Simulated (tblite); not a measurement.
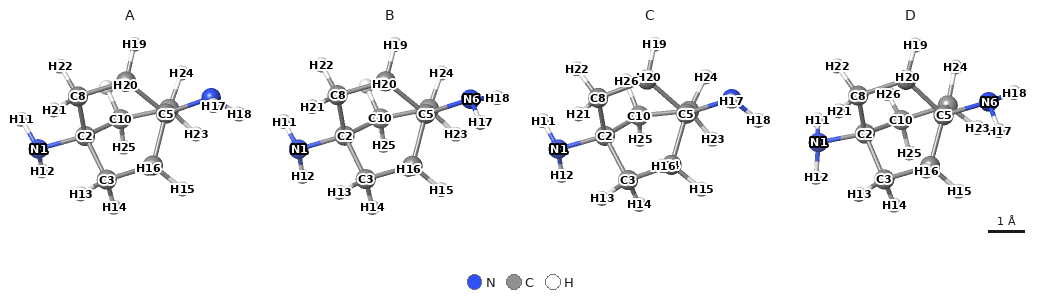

4 geometries from one relaxation of C₈H₁₆N₂, in shuffled order. Style: ball-and-stick. Shown at a tilt.

The calculation used GFN2-xTB geometry optimisation, gas phase in tblite. 

Put them in the order of the run, from the start to the converged end.

Answer. D, B, A, C. They are steps 0, 38, 54, 124, at +64.2 kJ/mol, +9.19 kJ/mol, +3.19 kJ/mol relative to the last. The energy falls by 64.2 kJ/mol in 124 geometry steps. The atom that moves furthest after the best rigid fit is an H atom (0.91 Å). Largest moves by element: H 0.91 Å, N 0.19 Å, C 0.18 Å. Near-neighbour distances that change, for instance: C–C 1.500 → 1.540 Å, H–N 1.051 → 1.015 Å, C–H 1.120 → 1.093 Å, C–C 1.522 → 1.540 Å. Bond angles that change, for instance: C–C–H 105.4° → 111.3°, H–N–H 113.1° → 107.8°, C–C–C 113.0° → 108.1°. Groups turn about C–N by about 55°, C–N by about 30°, C–C by about 25°. Cost: 1.1 s on 1 thread of Arm Neoverse V1 (shared host).
